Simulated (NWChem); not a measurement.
# Energy and gradient calculation, with input and output: CH4MoO3

The run: energy and gradient calculation of CH4MoO3, SMILES [CH3][Mo](=[O])(=[O])[OH]. Method and program: HF/STO-3G, RHF (NWChem 7.3.0).

The geometry comes from this level: PBE0-D4/def2-TZVP.

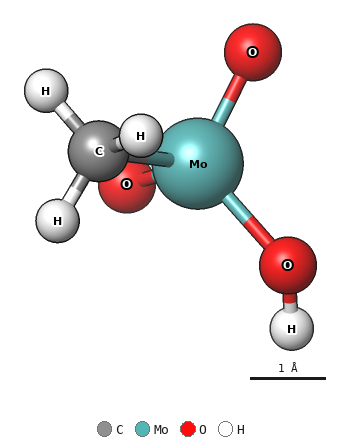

The structure (ball-and-stick view, seen at a tilt). Sticks mark near contacts.

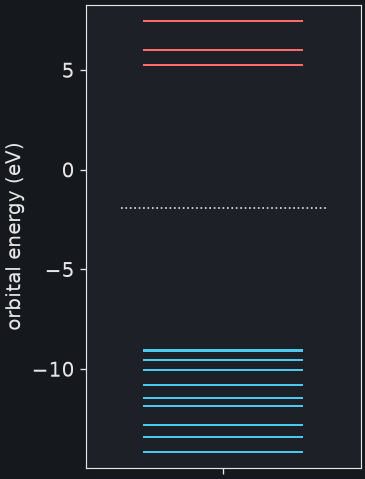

Orbital energies near the frontier; the dotted line parts filled from empty levels, and levels within 0.02 eV of each other stand side by side. Highest filled −9.06 eV, lowest empty 5.25 eV, 14.31 eV apart.

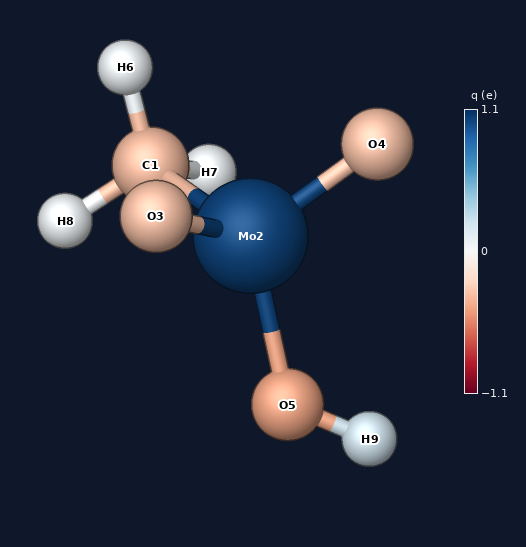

Mulliken charges, as the colour of each atom (ball-and-stick view, seen at a tilt; atoms are numbered from 1 in the order of the input). By element: C −0.33, Mo +1.01, O −0.42 to −0.31 and H +0.05 to +0.20 e.

The input and output of the run follow.

## Input
```python
from ase import Atoms
from ase.calculators.nwchem import NWChem

atoms = Atoms('CMoOOOHHHH', positions=[
    [-0.840200, -0.934400, -0.498900],
    [0.651800, 0.490000, -0.104700],
    [0.721700, 1.460400, -1.469500],
    [2.079300, -0.373800, 0.052200],
    [0.169400, 1.445700, 1.425400],
    [-0.598400, -1.489800, -1.407200],
    [-0.907900, -1.630000, 0.341600],
    [-1.794700, -0.419200, -0.635200],
    [0.607400, 1.404900, 2.279000],
])

calc = NWChem(
    label='ch4moo3',
    theory='scf',
    memory='2200 mb',
    basis='STO-3G',
    basispar='spherical bse',
    scf={'nopen': '0', 'rhf': None, 'thresh': '1e-08', 'maxiter': '80'},
)
atoms.calc = calc

forces = atoms.get_forces()
e = atoms.get_potential_energy()
print(f"E = {e:.6f} eV")
print("forces (eV/A):")
for s, f in zip(atoms.symbols, forces):
    print(f"{s:2s} {f[0]:10.5f} {f[1]:10.5f} {f[2]:10.5f}")
print("dipole (e A):", atoms.get_dipole_moment().round(4))
```

## File ch4moo3.nwi
```
title "ch4moo3"

permanent_dir ch4moo3

scratch_dir ch4moo3

start ch4moo3

geometry units angstrom nocenter noautosym noautoz
  C  -8.4019999999999995e-01 -9.3440000000000001e-01 -4.9890000000000001e-01
  Mo 6.5180000000000005e-01 4.8999999999999999e-01 -1.0470000000000000e-01
  O  7.2170000000000001e-01 1.4603999999999999e+00 -1.4695000000000000e+00
  O  2.0792999999999999e+00 -3.7380000000000002e-01 5.2200000000000003e-02
  O  1.6940000000000000e-01 1.4457000000000000e+00 1.4254000000000000e+00
  H  -5.9840000000000004e-01 -1.4898000000000000e+00 -1.4072000000000000e+00
  H  -9.0790000000000004e-01 -1.6299999999999999e+00 3.4160000000000001e-01
  H  -1.7947000000000000e+00 -4.1920000000000002e-01 -6.3519999999999999e-01
  H  6.0740000000000005e-01 1.4049000000000000e+00 2.2789999999999999e+00
end

memory 2200 mb

basis spherical bse noprint
   * library STO-3G
end

scf
  nopen 0
  rhf
  thresh 1e-08
  maxiter 80
end

task scf gradient
```

Launch command:
```bash
export ASE_NWCHEM_COMMAND="nwchem PREFIX.nwi > PREFIX.nwo"
python run.py
```

## The program's output
```
E = -114215.296555 eV
forces (eV/A):
C     0.16676    0.12125    0.07220
Mo    3.25378    1.12342   -1.09210
O     0.18944   -2.70917    3.95055
O    -3.88514    2.70650   -0.74341
O    -0.26241   -0.73168   -3.26746
H    -0.29280    0.08258    0.37019
H    -0.21042    0.16183   -0.44341
H     0.24554   -0.44028    0.05975
H     0.79529   -0.31434    1.09364
dipole (e A): [-0.0696 -0.0343  0.4201]
```

## Summary

| quantity | value |
| --- | --- |
| outcome | converged |
| total energy | −4197.334765 hartree |
| basis functions | 51 |
| largest force | 4.794 eV/Å |
| HOMO | −9.06 eV |
| LUMO | 5.25 eV |
| dipole moment | 2.05 D |
| hardware | 1 thread of AMD EPYC 7571, 16 GiB of memory available, shared host |
| wall time | 38 s |
| peak memory | 0.099 GiB |
